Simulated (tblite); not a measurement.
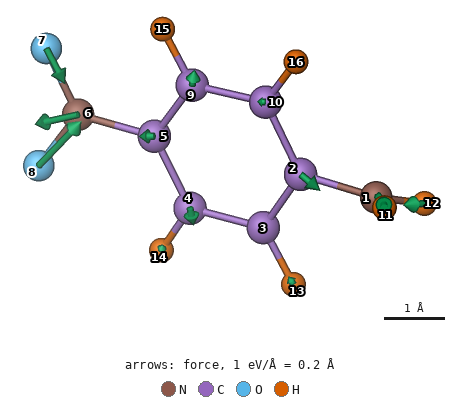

Starting geometry of C6H6N2O2 with the computed forces as green arrows. The picture is a ball-and-stick view, seen at a tilt.

Computed with GFN2-xTB geometry optimisation, gas phase in tblite 0.8.0. 

> What follows when this structure is relaxed?

It isn't relaxed: the largest force vector, on O8, is 6.70 eV/Å. The final displacements follow the starting forces only in part (cosine between the two patterns 0.32). The atom that moves furthest after the best rigid fit is H12 (0.96 Å). By element the largest moves are H 0.96 Å, O 0.21 Å, N 0.10 Å, C 0.09 Å. Among the contacts that change: N6–O8 1.395 → 1.218 Å, N1–C2 1.429 → 1.357 Å, N1–H12 1.070 → 1.004 Å, N6–O7 1.268 → 1.218 Å. Bond angles that change, for instance: O7–N6–O8 119.3° → 124.1°, C5–C9–C10 123.1° → 119.8°, C9–C10–H16 123.3° → 120.2°. Among other motions, torsion angles change about N1–C2 by about 65°. Over 49 geometry steps the energy falls by 38.9 kcal/mol.
